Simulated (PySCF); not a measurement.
**C7H11FSi: density, localisation and related maps**

```xyz
20

C     3.3641   -0.9735    0.1236
C     2.1100   -0.7162   -0.2044
C     1.3668    0.4997    0.2037
Si   -0.1527    0.0948    1.3374
C    -0.8972    0.5102   -0.3439
C    -2.0289    0.3130   -1.0038
C    -3.2599   -0.2664   -0.3998
C     0.4122    1.0284   -0.8907
F     0.7004    0.5882   -2.1657
H     3.9510   -0.2806    0.7049
H     3.8566   -1.8829   -0.1742
H     1.5459   -1.4245   -0.7971
H     2.0635    1.2599    0.5567
H    -0.3931    1.0791    2.3923
H    -0.2474   -1.2785    1.8224
H    -2.0949    0.5747   -2.0547
H    -3.5398   -1.1813   -0.9214
H    -3.1010   -0.4899    0.6529
H    -4.0903    0.4327   -0.4961
H     0.4294    2.1239   -0.9488
```

Geometry: GFN2-xTB.

Level of theory: PBE0/pcSseg-1, SCF density, gas phase, non-relativistic in PySCF 2.14.0.

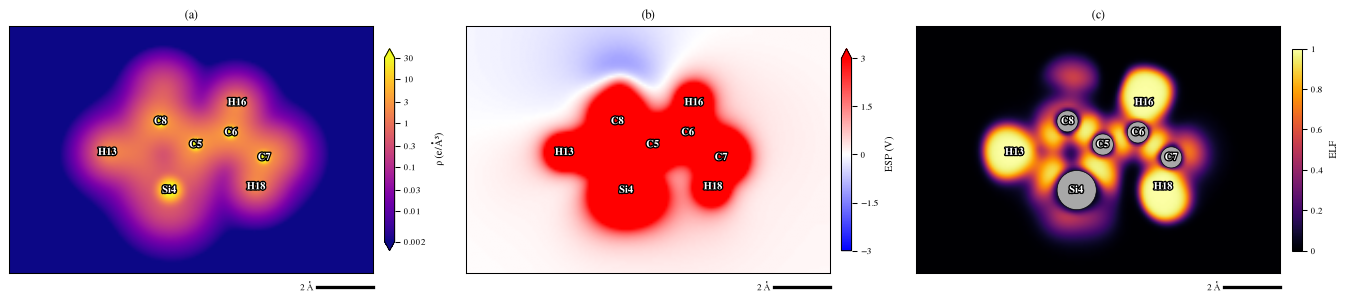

Figure 1. (a) electron density; (b) molecular electrostatic potential; (c) electron localisation function on the plane of atoms C5, C6 and C7. Grey discs cover the atomic cores in the ELF map.

Q: Read the bonding off the picture.

A: The plane passes through Si, C and H nuclei.
C–C (1.32 Å): the density is about 2.3 e/Å³ at the midpoint; the ELF peaks at about 0.90 between the atoms; a short, multiple covalent bond.
C–Si (1.89 Å): ρ at the midpoint is about 0.9 e/Å³; the ELF peaks at about 0.95 between the atoms; a covalent bond.
C–H (1.08 Å): the density is about 2 e/Å³ at the midpoint; the ELF climbs to about 1 towards the hydrogen, as it does in any bond to H; a covalent bond by its length.
C–C (1.51 Å): ρ is about 1.7 e/Å³ halfway; the ELF peaks at about 0.95 between the atoms (localised, covalent bonding).
In this plane, outside the dense part of the molecule, the potential is most negative (−1.1 V) near F9, which lies off the plane.

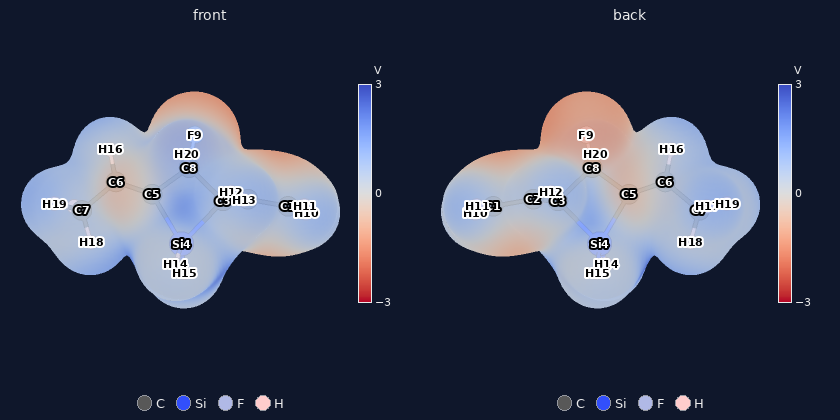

Figure 2. The electrostatic potential painted on the density surface at 0.004 e/bohr³, seen from the front and from behind; the colour scale runs from red (negative) to blue (positive).

Q: Where is the surface potential most negative and most positive?

A: The most negative region (about −1.4 V) lies over F9, the most positive (about +2.0 V) over Si4.

Q: What dipole moment does the calculation give?

A: Its dipole moment is 2.14 D.

Run time: the PBE0/pcSseg-1 NMR shielding run behind this (20 atoms in its input) took 98 s (wall time) on one thread of Arm Neoverse N1, with a peak memory of 1 GiB. The host was shared with other jobs.
